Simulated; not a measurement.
**H-SiC-F chair monolayer in a perpendicular field**

Wanted: the out-of-plane response of the H-SiC-F chair monolayer. A positive field points along +c.

Calculated with an electronic-structure code; plane-wave DFT, PBE-D3(BJ), built-in PAW (set soft_1); PAW set soft_1.

## 1. The starting structure

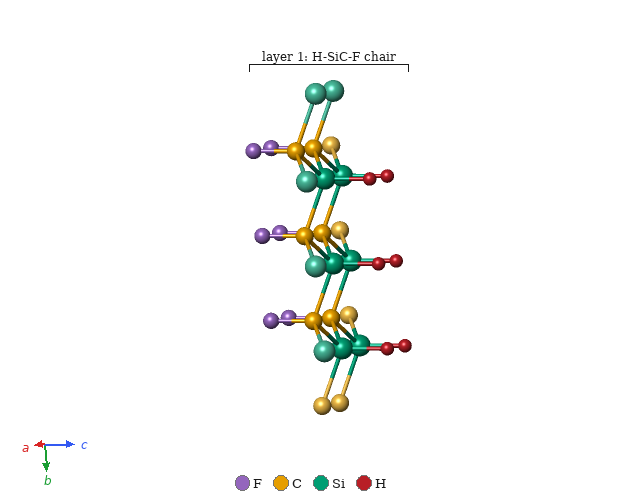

The cell as given, from the side, with the c axis across the page (fluorine purple, carbon orange, silicon teal, hydrogen red). 2×3×1 cells are drawn. Some periodic images of atoms are drawn too.

The cell holds 4 atoms: 1 F, 1 C, 1 Si and 1 H. Cell: a = 3.086 Å, b = 3.086 Å, c = 37.773 Å, α = 90.0°, β = 90.0°, γ = 120.0°. Vacuum lies along c.

## 2. Relaxing the slab

The starting cell is a guess, so the in-plane lattice and the atoms are relaxed first, with the slab cut off from its images along the normal.

input.yaml reads:

```yaml
crystal:
  lattice:
    - [3.0855, 0.0, 0.0]
    - [-1.54275, 2.6721213834, 0.0]
    - [0.0, 0.0, 37.7733333313]
  atoms:
    - { symbol: F, position: [0.6666666667, 0.3333333333, 0.455347688] }
    - { symbol: C, position: [0.6666666667, 0.3333333333, 0.4905577127] }
    - { symbol: Si, position: [0.3333333333, 0.6666666667, 0.5070596541] }
    - { symbol: H, position: [0.3333333333, 0.6666666667, 0.544652312] }
  periodic: [true, true, false]
kpoints:
  mp_grid: { grid: [12, 12, 1] }
hamiltonian:
  xc: pbe
  dispersion: d3bj
  pseudopotentials: { kind: paw, paw: { folder: soft_1 } }
scf:
  occupations: { method: fermi_dirac, width: 0.05 }
  convergence: { dr2_threshold: 1.0e-09 }
relax:
  f_tol: 0.004
  max_steps: 90
  cell: {}
output:
  write_potential: true
  write_density: true
  volumetric_format: npy
```

Launch:

```
$ dft run input.yaml --threads 2 --pin off --max-ram 3072MiB --backend cpu --events-out ev --progress --plain --runs-dir out
```

Numbers of over 12 decimals in the logs are rounded to 6 here.

What it wrote:

```text
Warning: relax.cell: scf.convergence.dr2_threshold = 1e-9 eV is looser than the 2.23656050889e-10 eV advised for a relaxation that steers and ends on the stress (1e-10 eV for each atom of the cell: 4, times the square of relax.cell.stress_2d_tol = 0.05 N/m over 13.4 Å (the atoms' height at the walk's start and 5 Å past either face), 3.739e-2 GPa, over a crystal's default 0.05). What an SCF threshold leaves in a stress goes as its square root, and in the free energy as the threshold itself, and one threshold admits the most on a small cell: [figures from the program's tests cut] Set scf.convergence.dr2_threshold to 2.23656050889e-10 eV or tighter. [rest of the remark cut]
Engine: dft, x86_64-unknown-linux-gnu
Pseudopotentials: kind: paw
Pseudopotential: F, paw, valence charge 7, recommended cutoff 420 eV (normal), soft_1/F.paw
Pseudopotential: C, paw, valence charge 4, recommended cutoff 420 eV (normal), soft_1/C.paw
Pseudopotential: Si, paw, valence charge 4, recommended cutoff 420 eV (normal), soft_1/Si.paw
Pseudopotential: H, paw, valence charge 1, recommended cutoff 420 eV (normal), soft_1/H.paw
Functional definition: PBE
  parameter kappa = 0.804
  parameter beta = 0.066725
  exchange = pbe_x(kappa = kappa, mu = beta*pi^2/3)
  correlation = pbe_c(beta = beta)
Crystal: 4 atoms, lattice volume = 311.435 Å³
Basis set: ecut = 420 eV, 6055 PW (Γ), exchange–correlation on 48×48×512 points (8 copies of the dense FFT grid, shifted against one another)
Bands: 12, of which v1, the nominal top of the filled ones, is band 8 counted from 1 (7 counted from 0)
Symmetry: 6 space group operations
Space group: P3m1 (ITA 156), of the structure as read, at distance tolerance 6.8e-5 Å
k-points: 19 of 144 (time reversal used)
Non-local potential: F, projectors of the file, l = 0: 2, l = 1: 2, l = 2: 1
Non-local potential: C, projectors of the file, l = 0: 2, l = 1: 2, l = 2: 1
Non-local potential: Si, projectors of the file, l = 0: 2, l = 1: 2, l = 2: 1
Non-local potential: H, projectors of the file, l = 0: 2, l = 1: 1
PAW form: soft (Blöchl's): semilocal exchange-correlation on the pseudo side does not see the compensation charge
PAW one-centre angular grid: F, 110 points (default); XC on 64 Gauss nodes
PAW one-centre angular grid: C, 110 points (default); XC on 64 Gauss nodes
PAW one-centre angular grid: Si, 110 points (default); XC on 64 Gauss nodes
PAW one-centre angular grid: H, 110 points (default); XC on 64 Gauss nodes
Initial density: superposition of atomic densities (neutral atoms: chi_scale 0, normalization atom)
Initial wavefunctions: pseudopotential atomic-orbital guess
Functional: x = pbe(κ = 0.804, μ = 0.219515), c = pbe(β = 0.066725)
SCF iter   1: F=—  HF=-1711.397966 eV  |F-HF|=—  |Δ(HF+E_count)|=         —  Δρ=4.46e-2  dr2=4.87e0  ethr=3.10e-3  ⟨swp⟩=13.6  Hψ=2700  notcnv=0
preconditioner: auto → Resta (q_TF=auto, 1.663 Å⁻¹)  ε∞=1.4  [insulator: Δε(μ)=3.710 eV  Ē_g=12.982 eV  σ=0.050 eV  W_gap=1.00  n_scr=20 (ndim 8)  ℏωp=7.9 eV  f_vac=0.822  D(μ)=0.00/eV (n_scr^D=0)  ε∞_Penn≈1.4  vacuum switching on, ρ_ref=1.2e-2 e/Å³]
SCF iter   2: F=—  HF=-1710.033823 eV  |F-HF|=—  |Δ(HF+E_count)|=    1.36e0  Δρ=1.68e-2  dr2=7.69e-1  ethr=3.10e-3  ⟨swp⟩=5.6  Hψ=872  notcnv=0
SCF iter   3: F=—  HF=-1709.930961 eV  |F-HF|=—  |Δ(HF+E_count)|=   1.03e-1  Δρ=8.42e-3  dr2=3.79e-1  ethr=3.10e-3  ⟨swp⟩=4.4  Hψ=660  notcnv=0
SCF iter   4: F=—  HF=-1709.859114 eV  |F-HF|=—  |Δ(HF+E_count)|=   7.18e-2  Δρ=3.31e-3  dr2=2.25e-2  ethr=2.37e-3  ⟨swp⟩=4.8  Hψ=619  notcnv=0
SCF iter   5: F=—  HF=-1709.857503 eV  |F-HF|=—  |Δ(HF+E_count)|=   1.61e-3  Δρ=7.92e-4  dr2=1.20e-3  ethr=1.41e-4  ⟨swp⟩=3.5  Hψ=635  notcnv=0
SCF iter   6: F=—  HF=-1709.857693 eV  |F-HF|=—  |Δ(HF+E_count)|=   1.90e-4  Δρ=3.15e-4  dr2=1.35e-4  ethr=7.51e-6  ⟨swp⟩=2.9  Hψ=451  notcnv=0
SCF iter   7: F=—  HF=-1709.857768 eV  |F-HF|=—  |Δ(HF+E_count)|=   7.46e-5  Δρ=4.96e-5  dr2=3.86e-6  ethr=8.42e-7  ⟨swp⟩=2.7  Hψ=422  notcnv=0
SCF iter   8: F=—  HF=-1709.857743 eV  |F-HF|=—  |Δ(HF+E_count)|=   2.51e-5  Δρ=9.89e-6  dr2=1.45e-7  ethr=2.41e-8  ⟨swp⟩=2.7  Hψ=445  notcnv=0
SCF iter   9: F=—  HF=-1709.857792 eV  |F-HF|=—  |Δ(HF+E_count)|=   4.87e-5  Δρ=1.10e-6  dr2=2.59e-9  ethr=9.08e-10  ⟨swp⟩=3.0  Hψ=469  notcnv=0
SCF iter  10: F=-1709.857792 eV  HF=-1709.857792 eV  |F-HF|=1.22e-10  |Δ(HF+E_count)|=   2.67e-9  Δρ=1.71e-7  dr2=5.08e-11  ethr=6.25e-12  ⟨swp⟩=11.9  Hψ=1751  notcnv=0
SCF 1 converged in 10 iterations: F = -1709.857792 eV  dr2 = 5.08e-11
  greatest PAW one-centre occupation: 0.932 electrons in one spin orbital (limit 2), on the F atom at site 0 (counted from 0), in its partial waves of l = 0
relax step   1: F+E_penalty+E_count = -1709.85779151 eV  Δ(F+E_penalty+E_count) = +0.000e0 eV  max|allowed force component| = 3.697e0 eV/Å  Δτ_max = 0.0000 Å  P = +3.007 N/m  Ω = 311.435 Å³  fix = [c, alpha, beta]  reactions: c +0.000 N/m  (10 SCF iters, accepted)
Crystal: 4 atoms, lattice volume = 315.614 Å³
Basis set: ecut = 420 eV, 6151 PW (Γ), exchange–correlation on 48×48×512 points (8 copies of the dense FFT grid, shifted against one another)
Initial density: handed on by an earlier stage of this run
Initial wavefunctions: those handed on with the density
iter 1 solved again at ethr=3.76e-4 eV; its pass at ethr=3.10e-3 eV (dr2=6.01e-2 eV) is discarded
SCF iter   1: F=—  HF=-1710.055386 eV  |F-HF|=—  |Δ(HF+E_count)|=         —  Δρ=7.45e-3  dr2=6.05e-2  ethr=3.76e-4  ⟨swp⟩=1.9  Hψ=2256  notcnv=0
preconditioner: auto → Resta (q_TF=auto, 1.660 Å⁻¹)  ε∞=1.5  [insulator: Δε(μ)=2.538 eV  Ē_g=11.439 eV  σ=0.050 eV  W_gap=1.00  n_scr=18 (ndim 8)  ℏωp=7.8 eV  f_vac=0.833  D(μ)=0.00/eV (n_scr^D=0)  ε∞_Penn≈1.5  vacuum switching on, ρ_ref=9.5e-3 e/Å³]
SCF iter   2: F=—  HF=-1710.040421 eV  |F-HF|=—  |Δ(HF+E_count)|=   1.50e-2  Δρ=3.10e-3  dr2=6.23e-3  ethr=3.76e-4  ⟨swp⟩=3.8  Hψ=560  notcnv=0
SCF iter   3: F=—  HF=-1710.041444 eV  |F-HF|=—  |Δ(HF+E_count)|=   1.02e-3  Δρ=1.16e-3  dr2=3.77e-3  ethr=3.89e-5  ⟨swp⟩=2.9  Hψ=511  notcnv=0
SCF iter   4: F=—  HF=-1710.040956 eV  |F-HF|=—  |Δ(HF+E_count)|=   4.88e-4  Δρ=5.63e-4  dr2=3.13e-4  ethr=2.36e-5  ⟨swp⟩=2.6  Hψ=448  notcnv=0
SCF iter   5: F=—  HF=-1710.041025 eV  |F-HF|=—  |Δ(HF+E_count)|=   6.85e-5  Δρ=1.46e-4  dr2=1.28e-5  ethr=1.96e-6  ⟨swp⟩=2.9  Hψ=446  notcnv=0
SCF iter   6: F=—  HF=-1710.041096 eV  |F-HF|=—  |Δ(HF+E_count)|=   7.11e-5  Δρ=2.81e-5  dr2=1.13e-6  ethr=8.01e-8  ⟨swp⟩=2.8  Hψ=439  notcnv=0
SCF iter   7: F=—  HF=-1710.041141 eV  |F-HF|=—  |Δ(HF+E_count)|=   4.47e-5  Δρ=7.36e-6  dr2=7.03e-8  ethr=7.05e-9  ⟨swp⟩=2.9  Hψ=440  notcnv=0
[...]
SCF iter   7: F=—  HF=-1710.088635 eV  |F-HF|=—  |Δ(HF+E_count)|=   4.89e-5  Δρ=3.87e-6  dr2=2.71e-8  ethr=2.26e-9  ⟨swp⟩=3.1  Hψ=484  notcnv=0
SCF iter   8: F=-1710.088635 eV  HF=-1710.088635 eV  |F-HF|=1.78e-9  |Δ(HF+E_count)|=   3.33e-8  Δρ=6.73e-7  dr2=7.10e-10  ethr=6.25e-12  ⟨swp⟩=10.6  Hψ=2043  notcnv=0
SCF 3 converged in 8 iterations: F = -1710.088635 eV  dr2 = 7.10e-10
relax step   3: F+E_penalty+E_count = -1710.08863536 eV  Δ(F+E_penalty+E_count) = -4.749e-2 eV  max|allowed force component| = 4.151e-1 eV/Å  Δτ_max = 0.0191 Å  P = -0.023 N/m  Ω = 322.851 Å³  energy of the carried Pulay correction = -2.954e-3 eV  fix = [c, alpha, beta]  reactions: c -0.000 N/m  (8 SCF iters, accepted)
[...]
relax step   4: F+E_penalty+E_count = -1710.09138390 eV  Δ(F+E_penalty+E_count) = -2.749e-3 eV  max|allowed force component| = 1.024e-1 eV/Å  Δτ_max = 0.0071 Å  P = -0.148 N/m  Ω = 323.366 Å³  energy of the carried Pulay correction = -3.084e-3 eV  fix = [c, alpha, beta]  reactions: c -0.000 N/m  (8 SCF iters, accepted)
[...]
relax step   5: F+E_penalty+E_count = -1710.09171953 eV  Δ(F+E_penalty+E_count) = -3.356e-4 eV  max|allowed force component| = 3.249e-2 eV/Å  Δτ_max = 0.0030 Å  P = +0.020 N/m  Ω = 322.856 Å³  energy of the carried Pulay correction = -2.955e-3 eV  fix = [c, alpha, beta]  reactions: c +0.000 N/m  (7 SCF iters, accepted)
[...]
relax step   6: F+E_penalty+E_count = -1710.09174529 eV  Δ(F+E_penalty+E_count) = -2.576e-5 eV  max|allowed force component| = 1.500e-3 eV/Å  Δτ_max = 0.0009 Å  P = +0.005 N/m  Ω = 322.846 Å³  energy of the carried Pulay correction = -2.952e-3 eV  fix = [c, alpha, beta]  reactions: c +0.000 N/m  (6 SCF iters, accepted)
[...]
relax step   7: F+E_penalty+E_count = -1710.09561972 eV  Δ(F+E_penalty+E_count) = -3.874e-3 eV  max|allowed force component| = 8.164e-4 eV/Å  Δτ_max = 0.0000 Å  P = +0.111 N/m  Ω = 322.846 Å³  fix = [c, alpha, beta]  reactions: c +0.000 N/m  stress off target by 1.11e-1 N/m on what of the cell is left free  SCF on the basis re-selected at this cell (its energy is not comparable with the rows above)  (8 SCF iters)
[...]
relax step   8: F+E_penalty+E_count = -1710.09554957 eV  Δ(F+E_penalty+E_count) = +7.015e-5 eV  max|allowed force component| = 2.331e-3 eV/Å  Δτ_max = 0.0003 Å  P = +0.012 N/m  Ω = 323.290 Å³  energy of the carried Pulay correction = -1.157e-4 eV  fix = [c, alpha, beta]  reactions: c +0.000 N/m  (6 SCF iters, accepted)
iter 1 solved again at ethr=1.63e-7 eV; its pass at ethr=3.10e-3 eV (dr2=2.61e-5 eV) is discarded
SCF iter   1: F=—  HF=-1710.095341 eV  |F-HF|=—  |Δ(HF+E_count)|=         —  Δρ=1.71e-5  dr2=3.50e-8  ethr=1.63e-7  ⟨swp⟩=5.7  Hψ=3604  notcnv=0
preconditioner: auto → Resta (q_TF=auto, 1.653 Å⁻¹)  ε∞=1.5  [insulator: Δε(μ)=2.690 eV  Ē_g=11.186 eV  σ=0.050 eV  W_gap=1.00  n_scr=18 (ndim 8)  ℏωp=7.7 eV  f_vac=0.832  D(μ)=0.00/eV (n_scr^D=0)  ε∞_Penn≈1.5  vacuum switching on, ρ_ref=9.1e-3 e/Å³]
SCF iter   2: F=—  HF=-1710.095579 eV  |F-HF|=—  |Δ(HF+E_count)|=   2.38e-4  Δρ=8.53e-6  dr2=2.25e-8  ethr=2.19e-10  ⟨swp⟩=4.1  Hψ=626  notcnv=0
SCF iter   3: F=—  HF=-1710.095643 eV  |F-HF|=—  |Δ(HF+E_count)|=   6.47e-5  Δρ=4.72e-6  dr2=8.47e-9  ethr=1.41e-10  ⟨swp⟩=2.4  Hψ=386  notcnv=0
iter 4 met the thresholds in force, and the SCF goes on: an eigenvalue changes by 51.75 meV, over its tolerance of 1.04 meV (output.eigenvalues, Limitations)
SCF iter   4: F=-1710.095693 eV  HF=-1710.095688 eV  |F-HF|=4.22e-6  |Δ(HF+E_count)|=   4.50e-5  Δρ=7.56e-7  dr2=1.14e-10  ethr=6.25e-12  ⟨swp⟩=17.9  Hψ=2396  notcnv=0
iter 5 met the thresholds in force, and the SCF goes on: an eigenvalue changes by 2.52 meV, over its tolerance of 1.01 meV (output.eigenvalues, Limitations)
SCF iter   5: F=-1710.095693 eV  HF=-1710.095692 eV  |F-HF|=1.23e-7  |Δ(HF+E_count)|=   4.10e-6  Δρ=6.88e-8  dr2=7.14e-12  ethr=1.00e-12  ⟨swp⟩=12.0  Hψ=1823  notcnv=0
Mixer restart at iter 5: flushing history
SCF iter   6: F=-1710.095693 eV  HF=-1710.095693 eV  |F-HF|=3.46e-11  |Δ(HF+E_count)|=   1.23e-7  Δρ=3.07e-8  dr2=1.00e-11  ethr=1.00e-12  ⟨swp⟩=9.6  Hψ=1565  notcnv=0
SCF 9 converged in 6 iterations: F = -1710.095693 eV  dr2 = 1.00e-11
relax step   9: F+E_penalty+E_count = -1710.09569253 eV  Δ(F+E_penalty+E_count) = -1.430e-4 eV  max|allowed force component| = 2.331e-3 eV/Å  Δτ_max = 0.0000 Å  P = +0.014 N/m  Ω = 323.290 Å³  fix = [c, alpha, beta]  reactions: c +0.000 N/m  stress off target by 1.39e-2 N/m on what of the cell is left free  SCF on the basis re-selected at this cell (its energy is not comparable with the rows above)  (6 SCF iters)
basis re-selected at this cell: Δ(F+E_penalty+E_count) = -1.430e-4 eV, ΔP = +0.001 N/m vs the last step (what re-selecting the basis moved, of the pressure what is left beyond the Pulay correction that the steps carried, after the strain that the cell walked since its last selection, with what the two solves' SCF thresholds leave and, on support functions, any second-order correction that the steps lacked; it is no m [...]
SCF converged after 6 iterations
an eigenvalue changed by more than its tolerance at an iteration that met the thresholds in force, so the SCF went on 2 times, its first undamped step at iteration 5: the last check found none over its tolerance
Free energy (F): -1710.095693 eV
Harris-Foulkes:  -1710.095693 eV  (|F-HF|=3.46e-11)
Internal energy: -1710.095693 eV  (E = F + TS)
E sigma→0 (E₀):  -1710.095693 eV
Fermi energy:    -5.007364 eV
--- Per-component energies (eV) ---
  E_band       = -226.009633
  E_kinetic    = 338.980828
  E_local      = -22841.482132  (includes V_loc(G=0)·N_el)
  E_nonlocal   = 133.397611
  E_hartree    = 11220.331549
  E_xc         = -189.034183
  E_vxc        = -215.453153  (∫ρ·V_xc dr)
  E_paw        = -816.508134  (= ΣΔE_a)
  E_vpaw       = -82.115728  (= ΣTr[D̂ρ^β])
  E_aug_tail   = -0.000262  (compensation charges beyond the density's cutoff)
  E_ewald      = 10444.569314
  E_disp       = -0.350284  (pairwise vdW)
  E_smearing   = -0.000000  (= −TS)
  E_closure    = 0.000000  (closes the sum)
  Σ components = -1710.095693   (vs F -1710.095693, Δ=0.00e0)
--- Forces (eV/Å), atoms counted from 1 ---
  atom   1  F      0.00000000     0.00000000    -0.00150408
  atom   2  C     -0.00000000     0.00000000     0.00233162
  atom   3  Si     0.00000000     0.00000000     0.00111606
  atom   4  H      0.00000000     0.00000000    -0.00193965
  max |Σ_I F_I| component: 3.94e-6 eV/Å
--- 2D stress c σ (N/m, compression-positive) ---
        0.013856       0.000000      -0.000000
       -0.000000       0.013856       0.000000
       -0.000000       0.000000       0.000000
  P = ½ c Tr σ = 0.0139 N/m
--- Band table (eV; the first three rows and the last of 19) ---
  k-point 0: bands = [... 4 lower, -10.6562, -10.5789, -6.3755, -6.3755, -3.6857, -1.8174 (-1.8174°), -1.0042, -0.4188]
  k-point 1: bands = [... 4 lower, -10.6939, -10.4872, -6.8007, -6.4893, -3.4314, -1.6594 (-1.6594°), -0.8621, -0.2754]
  k-point 2: bands = [... 4 lower, -10.7967, -10.4233, -7.6485, -6.7624, -2.9741, -1.3830 (-1.3830°), -0.4771, -0.1864]
  k-point 18: bands = [... 4 lower, -12.2980, -10.9039, -9.2473, -8.2772, -1.4037, -1.3906, 1.4489, 2.5684]
  ° read free of the cell's end (the report's vacuum.weakly_bound_levels)
--- Relaxed structure (7 steps of the walk, 7 accepted, 2 SCFs on fresh bases) ---
  F+E_penalty+E_count = -1710.09569253 eV   max|allowed force component| = 2.331e-3 eV/Å   (the final SCF, on the basis selected at the relaxed cell)
  cell:  # Å, volume = 323.2903 Å³
    - [3.143680, 0, 0]
    - [-1.571840, 2.722507, 0]
    - [0, 0, 37.7733333313]
  atoms:
    - { symbol: F, position: [0.666667, 0.333333, 0.453348] }
    - { symbol: C, position: [0.666667, 0.333333, 0.491139] }
    - { symbol: Si, position: [0.333333, 0.666667, 0.506735] }
    - { symbol: H, position: [0.333333, 0.666667, 0.546394] }
```

The job ended after 28 s (2 threads of Intel Xeon Platinum 8559C (Emerald Rapids), shared host; peak memory 0.57 GiB; 53 s of CPU time).

The steps of the relaxation:

| step | energy less that of the first step (eV) | largest force component (eV/Å) | volume (Å³) |
| --- | --- | --- | --- |
| 1 | 0.0000 | 3.6971 | 311.43 |
| 2 | -0.1833 | 1.5421 | 315.61 |
| 3 | -0.2308 | 0.4151 | 322.85 |
| 4 | -0.2336 | 0.1024 | 323.37 |
| 5 | -0.2339 | 0.0325 | 322.86 |
| 6 | -0.2340 | 0.0015 | 322.85 |
| 7* | -0.2378 | 0.0008 | 322.85 |
| 8 | -0.2378 | 0.0023 | 323.29 |
| 9* | -0.2379 | 0.0023 | 323.29 |

Relaxation steps marked * repeat the geometry before them on a plane-wave basis chosen anew for their cell, so energy and pressure can jump there.

Forces are held to the 6 operations that the run works with; a distortion that breaks them can't arise in this run.

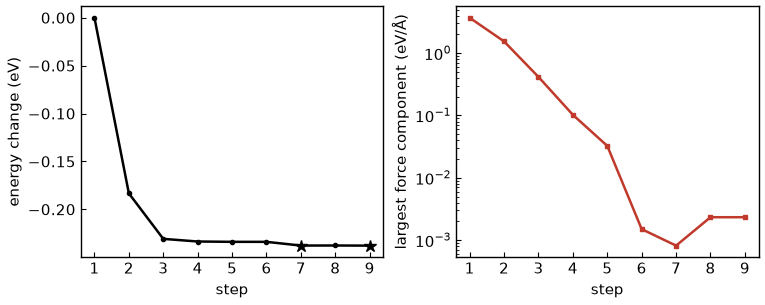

Energy and largest force along the relaxation. Stars mark steps on a basis chosen anew.

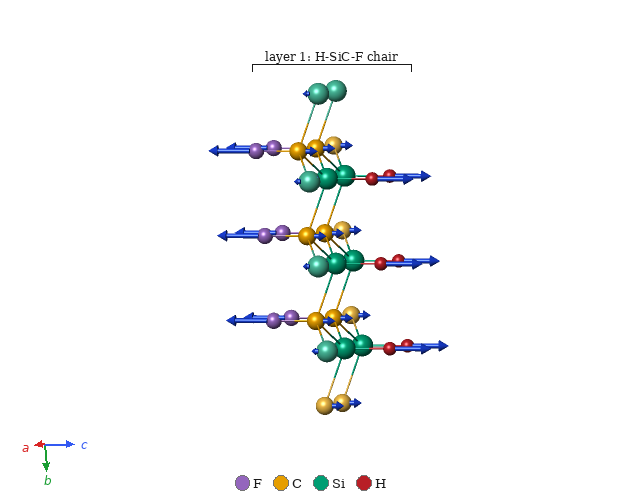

Displacements in the relaxation, exaggerated, measured against the changing cell; the longest in the cell stands for 0.08 Å. 2×3×1 cells are drawn. Some periodic images of atoms are drawn too.

| cell as run | before | after | change |
| --- | --- | --- | --- |
| a (Å) | 3.086 | 3.144 | +1.9 % |
| b (Å) | 3.086 | 3.144 | +1.9 % |

The atoms that moved most (Å, along periodic axes as changes of fractional coordinates times the final cell, across vacuum about the mean position):

| atom | dx | dy | dz | length |
| --- | --- | --- | --- | --- |
| F1 | 0.000 | 0.000 | -0.076 | 0.076 |
| H4 | 0.000 | 0.000 | 0.066 | 0.066 |
| C2 | 0.000 | 0.000 | 0.022 | 0.022 |
| Si3 | 0.000 | 0.000 | -0.012 | 0.012 |

Final coordinates:

```xyz
4
Lattice="3.1437 0.0000 0.0000 -1.5718 2.7225 0.0000 0.0000 0.0000 37.7733" Properties=species:S:1:pos:R:3
F     1.5718    0.9075   17.1245
C     1.5718    0.9075   18.5520
Si    0.0000    1.8150   19.1411
H     0.0000    1.8150   20.6391
```

Numbers from this step:

```yaml
gap_on_the_k_mesh: 2.690 eV
```

The lattice constant a goes from 3.086 to 3.144 Å.

(Continued in part 2 of 2.)

[Logs are printed without paths, hosts, clocks, repeated set-up lines and the standing remarks that a program may print on its own settings, such as how far it seeks lower states.]

[Hosts, paths, dates, database ids (printed as entryN), source tags and the programs' standing remarks are cut or masked in the printed files.]

[Maps of the electrostatic potential energy from the program leave out the sawtooth potential of an applied field or a dipole correction, so their vacuum need not be flat; planar profiles and work functions include it.]
